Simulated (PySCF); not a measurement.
# AsH$_{3}$, SMILES `[AsH3]`: electronic structure

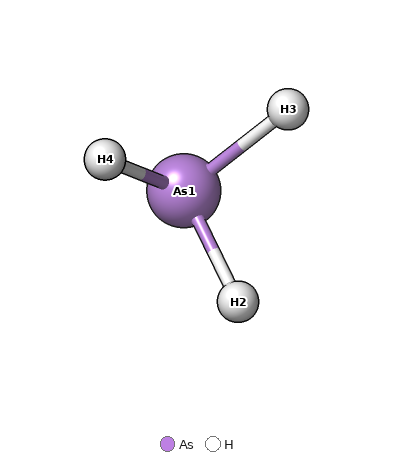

The molecule, with its atoms numbered as below. No frequency check shows the geometry to be a minimum.

Geometry (Å), atoms numbered from 1:

```
As1     -0.0000    0.0000   -0.0729
H2       0.3144   -1.1723    0.8014
H3       0.8581    0.8579    0.8020
H4      -1.1720    0.3137    0.8022
```

### 1. Bonding charge

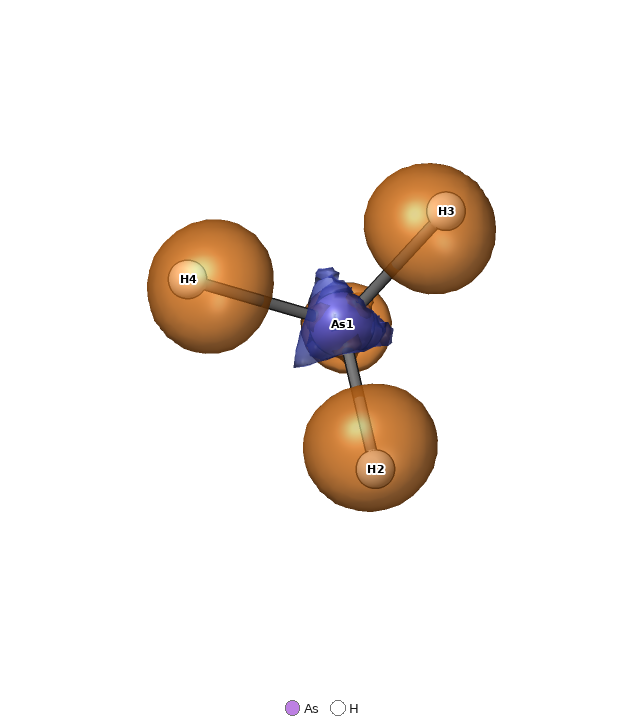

Deformation density (molecule less spherical, spin-averaged free atoms at the same positions), surfaces at ±0.11 e/Å³; orange: gain, blue: loss.

Computed with PySCF, BLYP/def2-SVP, geometry: GFN2-xTB.

Q: How much density has each bond gained at its critical point, relative to the free atoms?

A: As1–H4, As1–H2 and As1–H3: +0.23 e/Å³ at the bond critical point (bond length 1.50 Å, Mayer order 1.0). In all, 0.7 electrons gather in the regions of gain relative to the promolecule.

Q: Where do the Hirshfeld charges lie?

A: The highest Hirshfeld charge is on As1 (+0.11 e), the lowest on H2, H3 and H4 (−0.04 e).

```
atom  charge (e)
 As1       +0.11
  H2       −0.04
  H3       −0.04
  H4       −0.04
```

### 2. Bond critical points

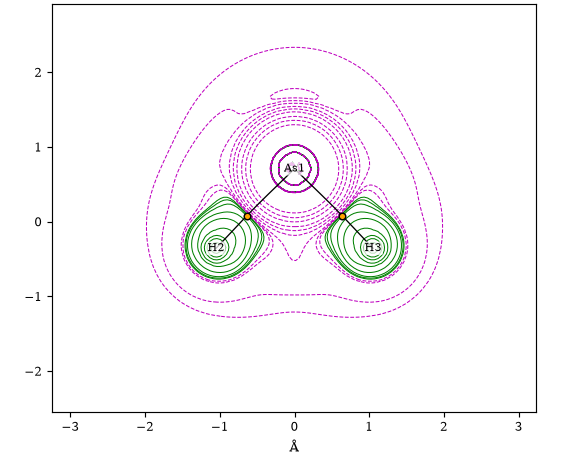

Negative Laplacian of the density (−∇²ρ) in the plane of As1, H2 and H3 (solid green lines positive, dashed magenta lines negative, contours at ±0.02 to ±8 a.u.), with bond paths and bond critical points (dots).

Q: Sort the bonds in the plane by the sign of ∇²ρ at their critical points.

A: Concentrated (∇²ρ < 0): As1–H2 and As1–H3 (−0.07 a.u.). At none is it depleted.

Q: Where along As1–H2 does the critical point lie?

A: 0.89 Å from As1 and 0.60 Å from H2.

### 3. Local ionisation energy

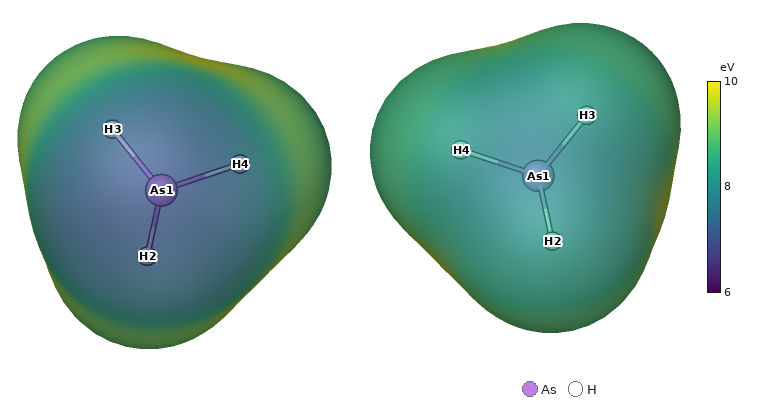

Average local ionisation energy on the surface of electron density 0.001 a.u. (back view left, front view right).

Q: Where are the most loosely bound electrons on this surface?

A: The lowest value is 6.8 eV, 2.4 Å from As1. Further minima include 7.9 eV, about equally far (1.9 Å) from H2, H3 and H4, over As1 (2.4 Å). For comparison, the highest occupied orbital lies at −6.6 eV.

Q: What volume does the surface enclose, and what is the dipole moment?

A: About 60 Å³; the dipole moment is 0.3 D.

### 4. Excited states

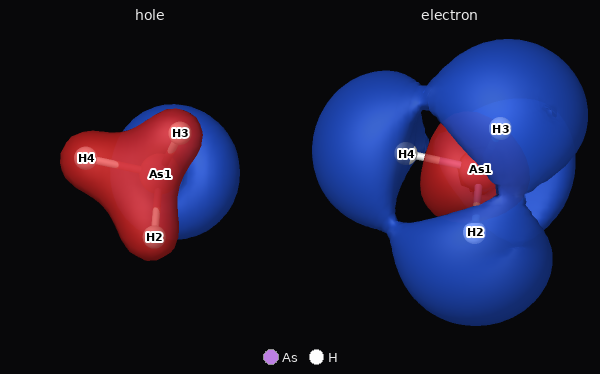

Leading natural transition orbital pair of S₃ (full linear response singlet states); the surfaces enclose about 78 % of each orbital's density.

Method: PBE0/cc-pVDZ; geometry: GFN2-xTB; program: PySCF. Without diffuse functions Rydberg states are missing, so the states' numbers hold for this basis only.

Q: Give its energy and the atoms that hole and electron lie on.

A: 8.22 eV (151 nm), f = 0.164 (bright), partly diffuse acceptor orbital, which a basis without diffuse functions describes poorly; the leading pair carries 98 %; hole on As1 (78 %) and H2, H3 and H4 (7 % each), electron on As1 (46 %) and H2, H3 and H4 (18 % each) (atom shares of so diffuse an orbital are rough); their centroids lie 0.8 Å apart. In canonical orbitals it is mainly HOMO → LUMO+2 (97 %). The HOMO–LUMO gap is 8.82 eV.

### 5. Removing or adding an electron

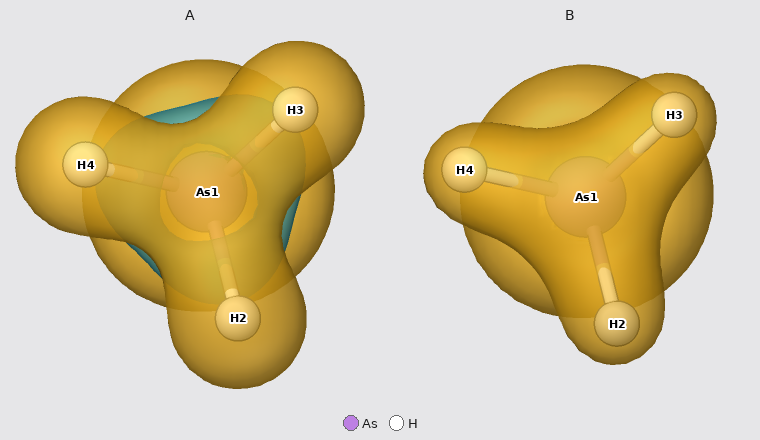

The Fukui function f⁻ from two separate SCF calculations and the density of the HOMO, at ±0.03 e/Å³ (yellow positive, teal negative).

PySCF calculation, PBE0/cc-pVTZ, gas phase; geometry: GFN2-xTB.

Q: Which panel is which, and how good is the frozen-orbital picture?

A: A is f⁻ (it has negative regions), B the HOMO density. The HOMO lies on As1 (78 %) and H2, H3 and H4 (7 % each); f⁻ (Hirshfeld-condensed) is largest on As1 (0.62); the vertical ionisation energy is 10.58 eV. Relaxation shifts 16 % of the electron between atoms. The orbital energy is −7.99 eV.

### 6. Localised orbitals

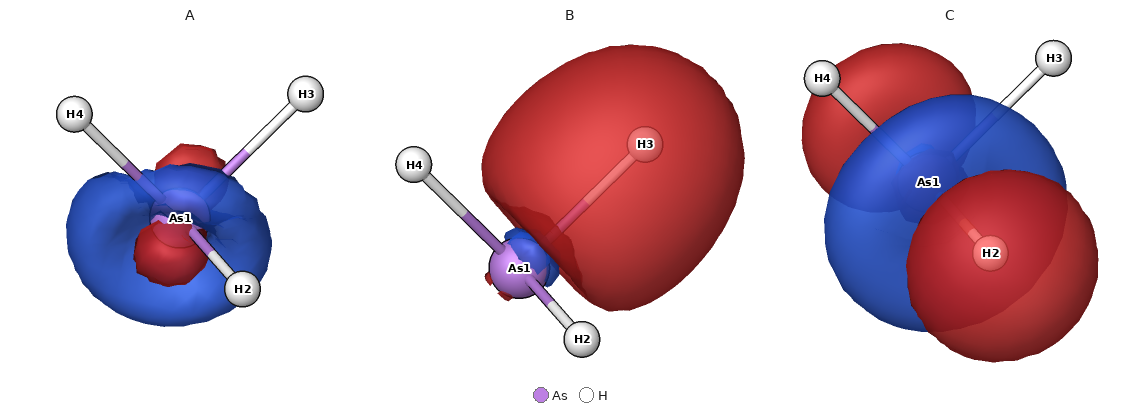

Intrinsic bond orbitals (IBO), occupied and valence-virtual; each surface holds about 70 % of the orbital's density. Energies are diagonal elements of the Fock matrix.

Method: ωB97X/6-311G**; geometry: GFN2-xTB; program: PySCF.

Q: Identify each orbital.

A: By panel:
- A: mixed core and valence orbital on As1 (As1 100 %; −31.9 eV)
- B: σ bond H3–As1 (H3 51 %, As1 49 %; −14.7 eV)
- C: σ* orbital As1–H2 (As1 52 %, H2 48 %; 6.1 eV)

Q: Which has the smallest and which the largest spatial spread?

A: Smallest: A (0.86 Å); largest: C (1.46 Å).

### 7. Stretching a bond

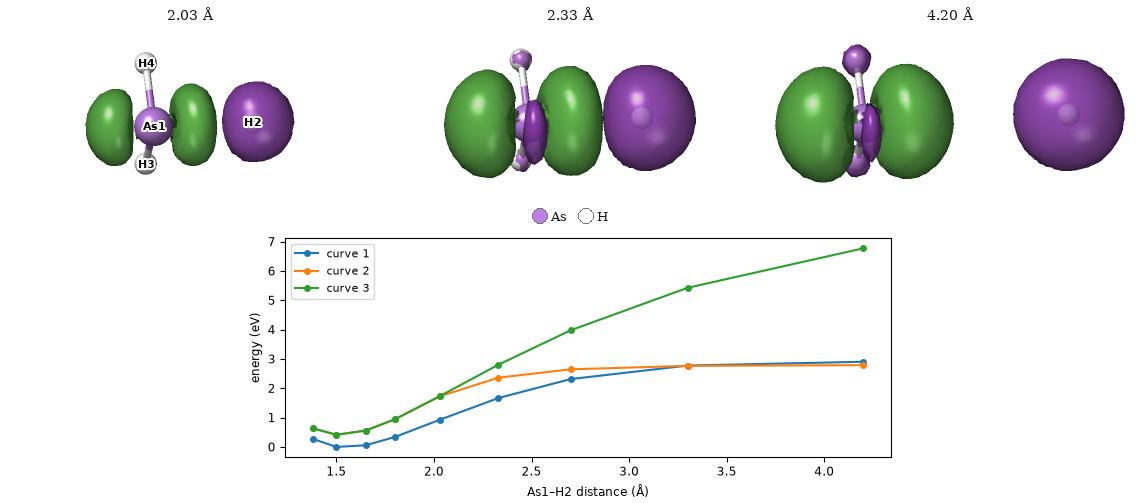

Rigid stretch of the As1–H2 bond. Broken-symmetry UHF spin density at ±0.03 e/Å³ (purple: α, green: β). Below: energies along the scan, from the lowest point of the three curves.

Level of theory: def2-TZVP basis (PySCF), at a geometry from GFN2-xTB.

Q: How does the broken-symmetry solution share the spin, and how far is it from a pure singlet?

A: At 4.20 Å excess α spin lies mostly on H2 and excess β on As1; the two could be swapped at no cost. ⟨S²⟩ is 0.09 at 2.03 Å, 0.62 at 2.33 Å and 1.01 at 4.20 Å, against 0 for a pure singlet and 1 for an equal mix of singlet and triplet.

Q: Which curve is which method?

A: Curve 1 is CASSCF(2,2). Curve 2 is UHF. Curve 3 is RHF. RHF rises too steeply because it keeps both electrons in one orbital and so mixes in ionic fragments.

Q: Where does the UHF solution part from RHF?

A: Between 1.80 Å (⟨S²⟩ = 0, the two coincide) and 2.03 Å (⟨S²⟩ = 0.09); at 4.20 Å ⟨S²⟩ is 1.01 and UHF lies 4.0 eV below RHF.

Q: How much energy does the stretch cost?

A: By CASSCF, 2.9 eV from the lowest point of the scan (1.50 Å) to 4.20 Å; RHF gives 6.4 eV from its own lowest point. The fragments aren't relaxed and dynamic correlation is missing, so this isn't a bond dissociation energy.

Run times: 5 timed runs behind this (inputs of 4 atoms) took 3.3 to 54 s of wall time each (median 17 s), on one thread of Intel Xeon Platinum 8259CL (Skylake/Cascade Lake). The hosts were shared, so the times are rough.
